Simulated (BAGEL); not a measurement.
**CHFGeN (SMILES N#[C][GeH][F]) at UHF/cc-pVDZ (density fitting with qzvpp-jkfit)**

What is the energy change on altering one bond length of CHFGeN at UHF/cc-pVDZ (density fitting with qzvpp-jkfit)? 

The calculation is run with BAGEL 1.2.2.

6 further runs of the same task are left out: 6 that didn't finish.

### Step 1. The structure to begin with

The species is CHFGeN (5 atoms), meant as a doublet with charge 0. SMILES: `N#[C][GeH][F]`. The coordinates come from a PBE0-D4/def2-TZVP relaxation.

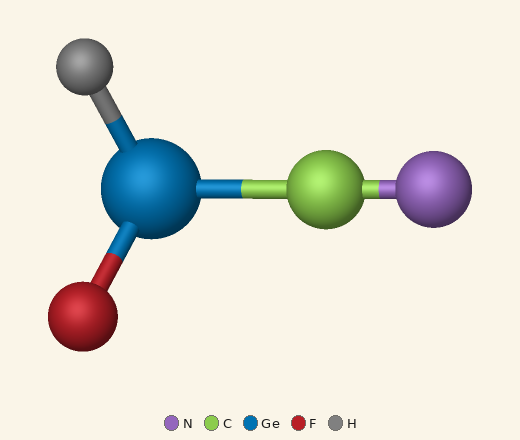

The structure, seen from a chosen angle (nitrogen purple, carbon green, germanium blue, fluorine red, hydrogen grey).

### Step 2. A single-point energy at UHF/cc-pVDZ (density fitting with qzvpp-jkfit)

File hf.json:

```json
{ "bagel": [

{
  "title": "molecule",
  "basis": "cc-pvdz.json",
  "df_basis": "qzvpp-jkfit",
  "angstrom": true,
  "geometry": [
    { "atom": "N", "xyz": [       0.957700,      -1.505100,       1.476800 ] },
    { "atom": "C", "xyz": [       0.548100,      -0.785300,       0.674000 ] },
    { "atom": "Ge", "xyz": [       0.026100,       0.350100,      -0.788100 ] },
    { "atom": "F", "xyz": [      -1.661000,       0.033000,      -1.014600 ] },
    { "atom": "H", "xyz": [       0.178900,       1.833700,      -0.389500 ] }
  ]
},

{
  "title": "uhf",
  "nopen": 1
},

{
  "title": "print",
  "file": "orbitals.molden",
  "orbitals": true
}

]}
```

The basis set cc-pVDZ is read from a file made from the Basis Set Exchange's data (not shown).

Launch:

```bash
$ BAGEL_NUM_THREADS=1 BAGEL hf.json > hf.out
```

The log of the run:

```text
* using 1 threads per process

  ===============================================================
  ===============================================================

  *** Geometry ***

  { "atom" : "N", "xyz" : [      1.809791,     -2.844227,      2.790748 ] },
  { "atom" : "C", "xyz" : [      1.035759,     -1.484002,      1.273675 ] },
  { "atom" : "Ge", "xyz" : [      0.049322,      0.661593,     -1.489293 ] },
  { "atom" : "F", "xyz" : [     -3.138835,      0.062361,     -1.917316 ] },
  { "atom" : "H", "xyz" : [      0.338072,      3.465191,     -0.736048 ] },

  Number of auxiliary basis functions:      513

  Since a DF basis is specified, we compute 2- and 3-index integrals:
    o Being stored without compression. Storage requirement is 0.022 GB

  Number of basis functions:       74
  Number of electrons      :       55

    * METHOD: MOLECULE                             0.26

  *** Open-shell HF ***

  === Nuclear Repulsion ===
   231.8675469934

      * DIIS with orbital gradients will be used.

  === UHF iteration (cc-pvdz.json) ===
      0      -2267.34615901          0.04425266           0.14
      1      -2267.47155569          0.04250189           0.14
      2      -2267.52283720          0.03574865           0.13
      3      -2267.67315746          0.00329842           0.13
      4      -2267.67491808          0.00127230           0.13
      5      -2267.67538326          0.00033674           0.14
      6      -2267.67546086          0.00012030           0.13
      7      -2267.67549085          0.00005964           0.13
      8      -2267.67551801          0.00003671           0.14
      9      -2267.67553460          0.00002934           0.13
     10      -2267.67554761          0.00002404           0.14
     11      -2267.67556839          0.00002040           0.14
     12      -2267.67559177          0.00001710           0.14
     13      -2267.67561848          0.00001383           0.14
     14      -2267.67564350          0.00001055           0.14
     15      -2267.67566991          0.00000642           0.14
[... 29 lines of this table left out ...]
     45      -2267.67569284          0.00000008           0.14
     46      -2267.67569284          0.00000008           0.14
     47      -2267.67569284          0.00000006           0.13
     48      -2267.67569284          0.00000004           0.13
     49      -2267.67569284          0.00000003           0.13
     50      -2267.67569284          0.00000002           0.13
     51      -2267.67569284          0.00000001           0.14
     52      -2267.67569284          0.00000001           0.13
    * SCF iteration converged.

    * S^2 (UHF) is 0.7796

    * Permanent dipole moment:
           (   -0.492155,    -1.008409,     0.937408) a.u.

    * METHOD: UHF                                  7.37

    * METHOD: PRINT                                0.01

  ===============================================================
```

Wall time 7.8 s (1 thread of Arm Neoverse V1, shared host); peak memory 0.12 GiB.

### Step 3. The distorted shape, same level

File input.json:

```json
{ "bagel": [

{
  "title": "molecule",
  "basis": "cc-pvdz.json",
  "df_basis": "qzvpp-jkfit",
  "angstrom": true,
  "geometry": [
    { "atom": "N", "xyz": [    1.210718,   -1.457544,    1.510769 ] },
    { "atom": "C", "xyz": [    0.801118,   -0.737744,    0.707969 ] },
    { "atom": "Ge", "xyz": [    0.279118,    0.397656,   -0.754131 ] },
    { "atom": "F", "xyz": [   -1.661000,    0.033000,   -1.014600 ] },
    { "atom": "H", "xyz": [    0.431918,    1.881256,   -0.355531 ] }
  ]
},
{ "title": "uhf", "nopen": 1 },
{ "title": "print", "file": "orbitals.molden", "orbitals": true }

]}
```

The basis set cc-pVDZ is read from a file made from the Basis Set Exchange's data (not shown).

Launch:

```bash
$ BAGEL_NUM_THREADS=1 BAGEL input.json > input.out
```

The log of the run:

```text
* using 1 threads per process

  ===============================================================
  ===============================================================

  *** Geometry ***

  { "atom" : "N", "xyz" : [      2.287925,     -2.754359,      2.854940 ] },
  { "atom" : "C", "xyz" : [      1.513894,     -1.394134,      1.337868 ] },
  { "atom" : "Ge", "xyz" : [      0.527457,      0.751461,     -1.425101 ] },
  { "atom" : "F", "xyz" : [     -3.138835,      0.062361,     -1.917316 ] },
  { "atom" : "H", "xyz" : [      0.816207,      3.555059,     -0.671856 ] },

  Number of auxiliary basis functions:      513

  Since a DF basis is specified, we compute 2- and 3-index integrals:
    o Being stored without compression. Storage requirement is 0.022 GB

  Number of basis functions:       74
  Number of electrons      :       55

    * METHOD: MOLECULE                             0.27

  *** Open-shell HF ***

  === Nuclear Repulsion ===
   219.2395659030

      * DIIS with orbital gradients will be used.

  === UHF iteration (cc-pvdz.json) ===
      0      -2267.28135292          0.04624935           0.14
      1      -2267.39022036          0.04658652           0.13
      2      -2267.45640826          0.03908688           0.14
      3      -2267.64676219          0.00368074           0.14
      4      -2267.64894049          0.00158583           0.14
      5      -2267.64964518          0.00041858           0.14
      6      -2267.64976879          0.00016465           0.14
      7      -2267.64981336          0.00008271           0.14
      8      -2267.64984674          0.00004624           0.14
      9      -2267.64986300          0.00003555           0.14
     10      -2267.64987671          0.00002543           0.14
     11      -2267.64989270          0.00002124           0.14
     12      -2267.64990711          0.00001859           0.14
     13      -2267.64992671          0.00001624           0.13
     14      -2267.64994992          0.00001386           0.14
     15      -2267.64998368          0.00000999           0.14
[... 17 lines of this table left out ...]
     33      -2267.65002376          0.00000006           0.13
     34      -2267.65002376          0.00000005           0.14
     35      -2267.65002376          0.00000005           0.13
     36      -2267.65002376          0.00000004           0.14
     37      -2267.65002376          0.00000003           0.14
     38      -2267.65002376          0.00000001           0.13
     39      -2267.65002376          0.00000001           0.14
     40      -2267.65002376          0.00000001           0.14
    * SCF iteration converged.

    * S^2 (UHF) is 0.7815

    * Permanent dipole moment:
           (   -1.007738,    -1.089247,     0.797334) a.u.

    * METHOD: UHF                                  5.76

    * METHOD: PRINT                                0.01

  ===============================================================
```

Run time: 6.3 s. Hardware: 1 thread of Arm Neoverse V1, shared host; peak memory 0.12 GiB.

### Step 4. Results

Level: UHF/cc-pVDZ (density fitting with qzvpp-jkfit).

| quantity | value |
| --- | --- |
| first shape: total energy | -2267.67569 Eh |
| first shape: dipole moment | 3.72 D |
| first shape: ⟨S²⟩ | 0.780 |
| distorted shape: total energy | -2267.65002 Eh |
| distorted shape: dipole moment | 4.28 D |
| distorted shape: ⟨S²⟩ | 0.781 |
| energy change with the Ge3–F4 bond stretched from 1.732 to 1.991 Å | 0.698 eV |

In words: With the Ge3–F4 bond stretched from 1.732 to 1.991 Å the energy rises by 0.70 eV (16.1 kcal/mol). The first shape isn't relaxed at this level, so the change isn't measured from a minimum.
